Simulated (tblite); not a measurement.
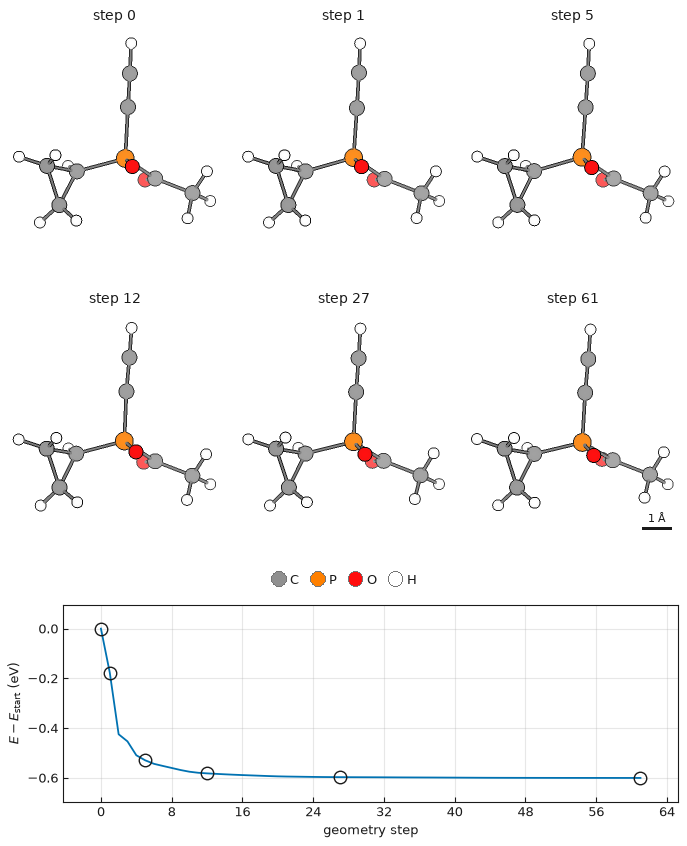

Frames of a relaxation of C₇H₉O₂P, marked on the history of the run. Style: ball-and-stick. Shown at a tilt.

Computed with GFN2-xTB geometry optimisation, gas phase (tblite). 

> What happens along the run?

The atom that moves furthest after the best rigid fit is an O atom (0.25 Å). By element the largest moves are O 0.25 Å, P 0.19 Å, H 0.18 Å, C 0.10 Å. Among the contacts that change: C–P 1.753 → 1.881 Å, C–P 1.823 → 1.776 Å, O–P 1.507 → 1.467 Å, C–O 1.226 → 1.200 Å. Among the angles between lasting bonds that change: C–P–O 103.1° → 114.9°, O–P–C 106.0° → 116.0°, C–P–C 109.7° → 101.1°. The energy falls by 0.600 eV in 61 geometry steps. From step 0 to 1: the P atom moves most (0.09 Å), energy −0.177 eV. From step 1 to 5: an O atom moves most (0.07 Å), energy −0.352 eV. From step 5 to 12: an O atom moves most (0.09 Å), energy −0.053 eV. From step 12 to 27: an O atom moves most (0.09 Å), energy −0.015 eV. From step 27 to 61: an H atom moves most (0.08 Å), energy −0.003 eV.

```csv
step,"E − E(0), eV"
0,0.0000
1,-0.1770
2,-0.4247
3,-0.4533
4,-0.5092
5,-0.5294
6,-0.5436
7,-0.5521
8,-0.5602
9,-0.5685
10,-0.5753
13,-0.5839
15,-0.5873
18,-0.5915
21,-0.5947
23,-0.5957
26,-0.5969
29,-0.5974
31,-0.5977
34,-0.5982
37,-0.5986
40,-0.5990
42,-0.5994
45,-0.5998
48,-0.6000
50,-0.6001
53,-0.6002
56,-0.6002
58,-0.6003
61,-0.6003
```

Run time: the GFN2-xTB geometry optimisation behind this (19 atoms in its input) took 0.59 s (wall time) on one thread of Intel Xeon Platinum 8375C, with a peak memory of 0.18 GiB. The host was shared with other jobs.
